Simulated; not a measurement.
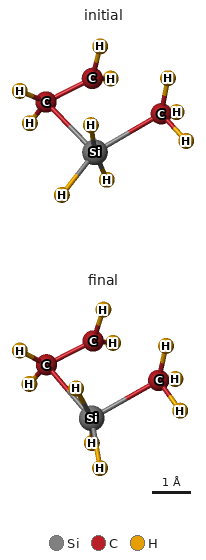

The structure of C3H10Si before (top) and after (bottom) a constrained relaxation, at one scale.

Style: ball-and-stick. Shown at a tilt.

The reaction that was planned forms Si1–C6, C2–C7 and breaks Si1–C2 (atoms numbered from 1 in input order).

These are results of RKS PBE0-D4/def2-SVP, not measurements.

The input:
```yaml
crystal:
  periodic: [false, false, false]
  atoms:
    - {symbol: Si, position_ang: [-0.673700, -0.139200, 0.882400]}
    - {symbol: C, position_ang: [1.334700, -0.431200, 0.644300]}
    - {symbol: H, position_ang: [-0.345400, 1.256100, 1.350800]}
    - {symbol: H, position_ang: [-1.986200, -0.127700, 1.612500]}
    - {symbol: H, position_ang: [-0.831300, -1.592100, 0.510000]}
    - {symbol: C, position_ang: [-1.118200, 0.497700, -1.049900]}
    - {symbol: C, position_ang: [0.244900, 0.299300, -1.099900]}
    - {symbol: H, position_ang: [1.542000, -0.758000, 1.674300]}
    - {symbol: H, position_ang: [1.666300, -1.266500, 0.037000]}
    - {symbol: H, position_ang: [1.992200, 0.418500, 0.499800]}
    - {symbol: H, position_ang: [-1.528100, 1.479400, -0.918100]}
    - {symbol: H, position_ang: [-1.798700, -0.236400, -1.433800]}
    - {symbol: H, position_ang: [0.882200, 1.163700, -1.090700]}
    - {symbol: H, position_ang: [0.619400, -0.563400, -1.618700]}
basis:
  gaussian: {orbitals: def2-SVP}
hamiltonian: {xc: pbe0, dispersion: d4}
relax: {f_tol: 0.08, max_steps: 120, escape_saddle: false, constraints: [{distance: [0, 5]}, {distance: [1, 6]}, {distance: [0, 1]}]}
```

Question: Summarise the run.

Answer: The optimiser took 10 steps. H4 moves most after the best rigid fit: 1.06 Å. By element the largest moves are H 1.06 Å, Si 0.09 Å, C 0.09 Å. Some distances before and after: Si1–H4 1.502 → 1.533 Å, C6–H11 1.072 → 1.092 Å, C2–H8 1.100 → 1.114 Å, C6–C7 1.378 → 1.390 Å. Among the angles between lasting bonds that change: H4–Si1–C6 105.2° → 153.1°, C2–Si1–H4 156.4° → 111.1°, H3–Si1–C6 93.0° → 82.5°. The run took roughly 60 core-seconds on a shared host.
